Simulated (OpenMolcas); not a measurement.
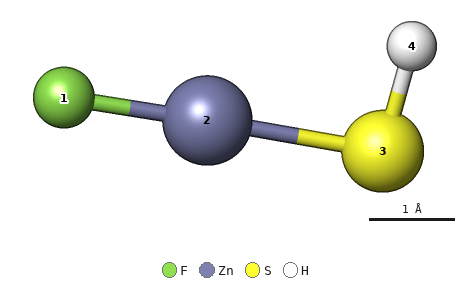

**Figure 1.** The structure as given in the input (ball-and-stick view, seen at a tilt; atoms are numbered from 1 in the order of the input). Sticks mark near contacts.

**Single-point calculation of ZnHSF**

The run: single-point calculation of ZnHSF, SMILES [F][Zn][SH]. Method and program: SOS-MP2/pcseg-0, RHF (OpenMolcas 26.06).

The geometry comes from this level: PBE0-D4/def2-TZVP.

### Input
```
&GATEWAY
 BasLib=$CurrDir
 Coord=struct.xyz
 Basis=pcseg-0
 Group=NoSym

&SEWARD
 High

&SCF
 PrOrbitals=1 1
 Functional=PBE

&MBPT2
 SOSMP2
 Frozen=11
```

### File struct.xyz
```
4

F     -0.398300     0.262000     2.366700
Zn    -0.313000     0.146600     0.625200
S     -0.240000     0.017700    -1.511000
H      1.006900    -0.486700    -1.501200
```

Launched with:
```bash
export MOLCAS_MEM=1860
pymolcas calc.input > calc.log
```

### The program's output
```
--- Start Module: gateway ---

                                              &GATEWAY

                       available to each process: 1.9 GB of memory, 1 thread

 Basis Set     1 Label: F.PCSEG-0
 Basis set is read from library:.
 basistype.tbl is not found

 Basis Set     2 Label: ZN.PCSEG-0
 Basis set is read from library:.
 basistype.tbl is not found

 Basis Set     3 Label: S.PCSEG-0
 Basis set is read from library:.
 basistype.tbl is not found

 Basis Set     4 Label: H.PCSEG-0
 Basis set is read from library:.
 basistype.tbl is not found

++    Symmetry information:
      ---------------------

                    Character Table for C1

                             E
                    a        1  x, y, xy, Rz, z, xz, Ry, yz, Rx, I
--

++    Basis set information:
      ----------------------

      Basis set label: F.PCSEG-0.........

      Electronic valence basis set:
      ------------------
      Associated Effective Charge   9.000000 au
      Associated Actual Charge      9.000000 au
      Nuclear Model: Point charge

      Shell  nPrim  nBasis  Cartesian Spherical Contaminant
         s       6       3        X
         p       3       2        X

      Basis set label: ZN.PCSEG-0.........

      Electronic valence basis set:
      ------------------
      Associated Effective Charge  30.000000 au
      Associated Actual Charge     30.000000 au
      Nuclear Model: Point charge

      Shell  nPrim  nBasis  Cartesian Spherical Contaminant
         s      11       5        X
         p       6       3        X
         d       4       2                 X

      Basis set label: S.PCSEG-0.........

      Electronic valence basis set:
      ------------------
      Associated Effective Charge  16.000000 au
      Associated Actual Charge     16.000000 au
      Nuclear Model: Point charge

      Shell  nPrim  nBasis  Cartesian Spherical Contaminant
         s       9       4        X
         p       6       3        X

      Basis set label: H.PCSEG-0.........

      Electronic valence basis set:
      ------------------
      Associated Effective Charge   1.000000 au
      Associated Actual Charge      1.000000 au
      Nuclear Model: Point charge

      Shell  nPrim  nBasis  Cartesian Spherical Contaminant
         s       3       2        X
--

++    Molecular structure info:
      -------------------------

                    ************************************************
                    **** Cartesian Coordinates / bohr, angstrom ****
                    ************************************************

     Center  Label                x              y              z                     x              y              z
        1      F1              -0.752678       0.495108       4.472415             -0.398300       0.262000       2.366700
        2      ZN2             -0.591484       0.277034       1.181457             -0.313000       0.146600       0.625200
        3      S3              -0.453534       0.033448      -2.855376             -0.240000       0.017700      -1.511000
        4      H4               1.902765      -0.919730      -2.836857              1.006900      -0.486700      -1.501200

                    ***************************************
                    *    InterNuclear Distances / bohr    *
                    ***************************************

               1 F1            2 ZN2           3 S3            4 H4
    1 F1       0.000000
    2 ZN2      3.302112        0.000000
    3 S3       7.348411        4.046527        0.000000
    4 H4       7.904340        4.878562        2.541857        0.000000

                    *******************************************
                    *    InterNuclear Distances / angstrom    *
                    *******************************************

               1 F1            2 ZN2           3 S3            4 H4
    1 F1       0.000000
    2 ZN2      1.747403        0.000000
    3 S3       3.888611        2.141330        0.000000
    4 H4       4.182797        2.581624        1.345093        0.000000
--

            Nuclear Potential Energy            233.56472552 au

--- Stop Module: gateway /rc=_RC_ALL_IS_WELL_ ---

--- Start Module: seward ---

                                              &SEWARD

                       available to each process: 1.9 GB of memory, 1 thread

               SEWARD will generate:
                  Multipole Moment integrals up to order  2
                  Kinetic Energy integrals
                  Nuclear Attraction integrals (point charge)
                  One-Electron Hamiltonian integrals
                  Velocity integrals
                  Orbital angular momentum around ( -0.5582   0.2352   0.5724 )
                  Velocity quadrupole around ( -0.5582   0.2352   0.5724 )
                  Cholesky decomposed two-electron repulsion integrals
                   - CD Threshold:   1.00E-08

                   Integrals are discarded if absolute value <: 1.00E-40
                   Integral cutoff threshold is set to       <: 1.00E-40

            Nuclear Potential Energy            233.56472552 au

      Basis set specifications :
      Symmetry species         a
      Basis functions           48

--- Stop Module: seward /rc=_RC_ALL_IS_WELL_ ---

--- Start Module: scf ---

                                                &SCF

                       available to each process: 1.9 GB of memory, 1 thread

 Unidentified key word:Functional
 >>>>> Input file for module SCF  <<<<<
PrOrbitals
1 1
 ******   Error  *******
Functional

 ###############################################################################
 ###    ERROR: Error in FindErrorLine                                        ###
 ###############################################################################
--- Stop Module: scf /rc=_RC_INPUT_ERROR_ ---

.####################.
.# User input error #.
.####################.

    Timing: Wall=1.12 User=0.97 System=0.14
```

### What the run reported

| quantity | value |
| --- | --- |
| outcome | refused by the program |
| basis functions | 48 |
| hardware | 1 thread of Arm Neoverse V1, 24 GiB of memory available, shared host |

### Diagnosis

Some settings of this run were drawn to be unusual or wrong (typo set to Functional=PBE (from default)). The program refused the input.

Timing: the OpenMolcas run behind this (4 atoms in its input) lasted 1.4 s of wall time on one thread of Arm Neoverse V1. The machine was shared with other jobs, which can slow a run.
